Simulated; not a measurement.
# Does disorder add resistance in series? Au(111) layers with 25 % Ta

Two lengths of the disordered region are known. What area resistance does the third give?

How it was computed: unnamed code, plane waves with PAW datasets at their recommended cutoffs (420 eV for most), Fermi-Dirac smearing; ballistic transmission by layer matching. The area resistance is RA = A (h/2e²)(1/T − 1/N), with T the zone-mean transmission per spin and N the lead's channels, both averaged over a few energies near the Fermi level; for magnets each spin is taken apart, with h/e², and the two conduct in parallel. Lateral cell 2x2, PBE, a fresh random draw for each length.

Results; the value marked ? is to be predicted:

```
length (Å)  channels N  RA (fΩ m²)
      9.42       3.197        3.28
      18.8       3.210        4.03
      28.3       3.197           ?
```

**Fit on the rows shown.**

Ohm's law makes RA linear in the length: the slope is (4.03 − 3.28)/(18.8 − 9.42) = 0.0801 fΩ m² per Å, or 80 µΩ cm. Then 4.03 + 0.0801 × 9.42. Predicted: 4.79 fΩ m².

Check against the run:

5.04 fΩ m², so the prediction is 5.0 % too low. The three lengths together give 93 µΩ cm. The two increments are 0.75 and 1.0 fΩ m²; with one draw for each length, their difference can't be told from scatter.

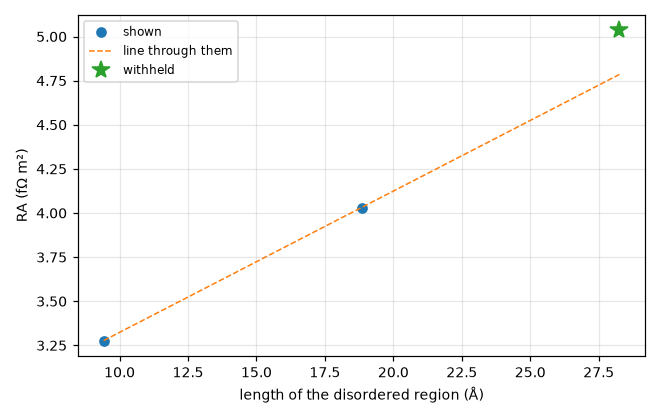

Area resistance against length.

**Limits.** The scatterers repeat sideways with the small cell. The slope is a raw one; a model of isotropic scattering puts it 1.01 times the bulk value over these lengths. Atoms sit unrelaxed on the host's lattice, and the pair may not mix at random in practice. Spin-orbit coupling is left out, which matters for Au and Ta.

Wall times in the study that this comes from, which may hold more runs than are used here (SCF and transmission, PBE, k-mesh 5×5×1, cutoff 420 eV), all on 4 threads of Arm Neoverse V1, shared host:

| formula | atoms | wall time |
| --- | --- | --- |
| TaAu9 | 40 | 7.7 min |
| TaAu6 | 56 | 23 min |
| TaAu5 | 72 | 44 min |

[Logs are printed without paths, hosts, clocks, repeated set-up lines and the standing remarks that a program may print on its own settings, such as how far it seeks lower states.]
